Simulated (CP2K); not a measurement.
**C2CuF3O (Cu(CO)(CF3)) at GFN1-xTB**

What is the energy change on altering one bond length of C2CuF3O (Cu(CO)(CF3)) at GFN1-xTB? 

Program for the calculation: CP2K 2026.2.

2 further runs of the same task are left out: 1 that didn't finish, 1 set aside as unsound or not needed.

### Step 1. Starting point

The species is C2CuF3O (7 atoms), meant as a singlet with charge 0. SMILES: `[O+]#[C-]->[Cu][C](F)(F)F`. The shape comes from GFN2-xTB, which is rough for such elements, and wasn't checked as a minimum.

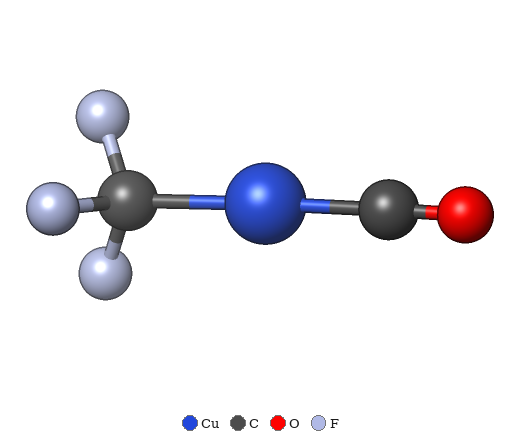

Viewed from a chosen angle; copper blue, carbon dark grey, oxygen red, fluorine light blue.

### Step 2. Energy and gradient at GFN1-xTB

calc.inp reads:

```
&force_eval
    method QUICKSTEP
    &dft
        # Quickstep
        &qs
            method XTB
            eps_default 1.0E-10
            &xtb
                gfn_type 1
                check_atomic_charges F
            &end xtb
        &end qs
        # no periodic images
        &poisson
            periodic NONE
            poisson_solver ANALYTIC
        &end poisson
        &scf
            scf_guess ATOMIC
            eps_scf 1.0E-07
            max_scf 30
            &ot
                minimizer DIIS
                preconditioner FULL_ALL
            &end ot
            &outer_scf
                eps_scf 1.0E-07
                max_scf 10
            &end outer_scf
        &end scf
        &print
            &moments
                periodic F
                reference COM
                max_moment 1
            &end moments
            &mo_cubes
                nlumo 1
                nhomo -1
                write_cube F
            &end mo_cubes
            &hirshfeld OFF
            &end hirshfeld
        &end print
    &end dft
    &subsys
        # box in angstrom
        &cell
            abc 11.9 12.2 15.6
            periodic NONE
        &end cell
        &coord
            SCALED T
            Cu   0.47757857   0.50067090   0.49029006
            C    0.47596681   0.50085533   0.60708878
            O    0.47418109   0.49902172   0.67929519
            C    0.47495000   0.49995615   0.36023045
            F    0.42298025   0.58834303   0.32163750
            F    0.42103824   0.41165697   0.32284135
            F    0.57896176   0.49848893   0.32070481
        &end coord
    &end subsys
    &print
        &forces ON
        &end forces
    &end print
&end force_eval

&global
    project calc
    run_type ENERGY_FORCE
    print_level MEDIUM
&end global
```

Launch:

```sh
$ OMP_NUM_THREADS=1 cp2k.psmp -i calc.inp > calc.out 2>&1
```

Log:

```text
CP2K| version string:                                       CP2K version 2026.2
[...]
 GLOBAL| Method name                                                        CP2K
[...]
 GLOBAL| Run type                                                   ENERGY_FORCE
[...]
                             - Atoms:                                          7
[...]
                             - Spherical basis functions:                     33
[...]
 Number of electrons:                                                         46
[...]
     1 OT DIIS     0.15E+00    0.0     0.17013121       -28.4031719211 -2.84E+01
[...]
     1 OT DIIS     0.15E+00    0.0     0.00000005       -28.7739423892 -1.33E-12
  *** SCF run converged in     1 steps ***
[...]
 TB_DIPOLE| Moment [Debye]          0.09063274       0.06952331       6.32176081
 TB_DIPOLE| Derivative [a.u.]       0.00000000       0.00000000       0.00000000
[...]
 ENERGY| Total FORCE_EVAL ( QS ) energy [hartree]            -28.773942389183404
 FORCES| Atomic forces [hartree/bohr]
 FORCES|   Atom     x               y               z               |f|
 FORCES|      1 -1.25514362E-04  2.60321317E-04 -1.70434829E-02   1.70459329E-02
 FORCES|      2  1.51726484E-04 -2.69821357E-04  1.45621165E-02   1.45654063E-02
 FORCES|      3 -1.31263242E-04  1.37237264E-04 -3.69845610E-03   3.70332845E-03
 FORCES|      4 -6.72475217E-06 -6.25967691E-04 -1.82125244E-02   1.82232797E-02
 FORCES|      5  3.07042082E-03 -5.19832589E-03  8.08755529E-03   1.00925035E-02
 FORCES|      6  3.52779576E-03  5.66202049E-03  8.02790367E-03   1.04379623E-02
 FORCES|      7 -6.48644071E-03  3.45358641E-05  8.27688791E-03   1.05157967E-02
 FORCES| Sum    -9.54097912E-17  2.28793763E-16  3.64291930E-17
 FORCES| Total atomic force                                       2.50552790E-16
[...]
```

It took 1.7 s on 1 thread of Intel Xeon Platinum 8259CL at 2.50GHz (Skylake/Cascade Lake), shared host; peak memory 0.2 GiB.

### Step 3. The distorted shape at the same level

calc.inp reads:

```
&GLOBAL
    PROJECT calc
    RUN_TYPE ENERGY_FORCE
    PRINT_LEVEL MEDIUM
&END

&FORCE_EVAL
    METHOD QUICKSTEP
    &DFT
        &QS
            METHOD XTB
            EPS_DEFAULT 1.0E-10
            &XTB
                GFN_TYPE 1
                CHECK_ATOMIC_CHARGES F
            &END
        &END
        &POISSON
            PERIODIC NONE
            POISSON_SOLVER ANALYTIC
        &END
        &SCF
            SCF_GUESS ATOMIC
            EPS_SCF 1.0E-07
            MAX_SCF 30
            &OT
                MINIMIZER DIIS
                PRECONDITIONER FULL_ALL
            &END
            &OUTER_SCF
                EPS_SCF 1.0E-07
                MAX_SCF 10
            &END
        &END
        &PRINT
            &MOMENTS
                PERIODIC F
                REFERENCE COM
                MAX_MOMENT 1
            &END
            &MO_CUBES
                NLUMO 1
                NHOMO -1
                WRITE_CUBE F
            &END
            &HIRSHFELD OFF
            &END
        &END
    &END
    &SUBSYS
        &CELL
            ABC 12.5 13.2 16.2
            PERIODIC NONE
        &END
        &COORD
            SCALED T
            Cu   0.50246808   0.45977447   0.50878247
            C    0.50093368   0.45994492   0.62125531
            O    0.49923368   0.45825023   0.69078741
            C    0.49996568   0.45911386   0.38353988
            F    0.40101512   0.62249598   0.30921259
            F    0.44864168   0.37750402   0.34753556
            F    0.59898488   0.45775780   0.34547815
        &END
    &END
    &PRINT
        &FORCES ON
        &END
    &END
&END
```

Launch:

```sh
$ OMP_NUM_THREADS=1 cp2k.psmp -i calc.inp > calc.out 2>&1
```

Log:

```text
CP2K| version string:                                       CP2K version 2026.2
[...]
 GLOBAL| Method name                                                        CP2K
[...]
 GLOBAL| Run type                                                   ENERGY_FORCE
[...]
                             - Atoms:                                          7
[...]
                             - Spherical basis functions:                     33
[...]
 Number of electrons:                                                         46
[...]
     1 OT DIIS     0.15E+00    0.0     0.18985142       -28.1464298173 -2.81E+01
[...]
    17 OT DIIS     0.15E+00    0.0     0.00000009       -28.6301646849 -2.17E-12
  *** SCF run converged in    17 steps ***
[...]
 TB_DIPOLE| Moment [Debye]          2.07352147      -3.40096819       7.92280649
 TB_DIPOLE| Derivative [a.u.]       0.00000000       0.00000000       0.00000000
[...]
 ENERGY| Total FORCE_EVAL ( QS ) energy [hartree]            -28.630164684888907
 FORCES| Atomic forces [hartree/bohr]
 FORCES|   Atom     x               y               z               |f|
 FORCES|      1 -3.38139754E-03  5.52877755E-03 -3.25714625E-02   3.32099594E-02
 FORCES|      2 -1.19785903E-03  1.96529638E-03  1.13450445E-02   1.15761518E-02
 FORCES|      3  5.65538420E-04 -1.03218922E-03  2.55463018E-04   1.20437105E-03
 FORCES|      4  2.25363057E-02 -4.09329314E-02 -3.32355142E-02   5.73409919E-02
 FORCES|      5  1.00265040E-02 -1.74060666E-02  1.23183796E-02   2.35636248E-02
 FORCES|      6  1.69775169E-02  4.35512164E-02  2.03739597E-02   5.09906144E-02
 FORCES|      7 -4.55266084E-02  8.32589685E-03  2.15141300E-02   5.10377352E-02
 FORCES| Sum     2.77555756E-17 -1.31838984E-16  2.28983499E-16
 FORCES| Total atomic force                                       2.65679003E-16
[...]
```

It took 1.9 s on 1 thread of Intel Xeon Platinum 8259CL at 2.50GHz (Skylake/Cascade Lake), shared host; peak memory 0.19 GiB.

### Step 4. Results

Level: GFN1-xTB.

| quantity | value |
| --- | --- |
| first shape: total energy | -28.77394 Eh |
| first shape: dipole moment (from atomic charges alone) | 6.32 D |
| first shape: HOMO energy | -11.91 eV |
| first shape: dispersion energy | -4.61 kJ/mol |
| first shape: largest force on an atom | 0.937 eV/Å |
| distorted shape: total energy | -28.63016 Eh |
| distorted shape: dipole moment (from atomic charges alone) | 8.87 D |
| distorted shape: HOMO energy | -11.36 eV |
| distorted shape: dispersion energy | -4.78 kJ/mol |
| distorted shape: largest force on an atom | 2.949 eV/Å |
| energy change with the C4–F5 bond stretched from 1.381 to 2.762 Å | 3.912 eV |

**Reading.** One bond (distorted shape) is far stretched, which a spin-restricted single reference describes badly. With the C4–F5 bond stretched from 1.381 to 2.762 Å the energy rises by 3.91 eV (90 kcal/mol). The first shape isn't relaxed at this level, so the change isn't measured from a minimum. A restricted reference can't describe the breaking bond well at this length. The largest force (first shape) is 0.94 eV/Å: the shape isn't a stationary point for this species at this level. The dipole (first shape) comes from point charges on the atoms alone, without atomic dipoles, so it is partial. The dipole (distorted shape) comes from point charges on the atoms alone, without atomic dipoles, so it is partial.
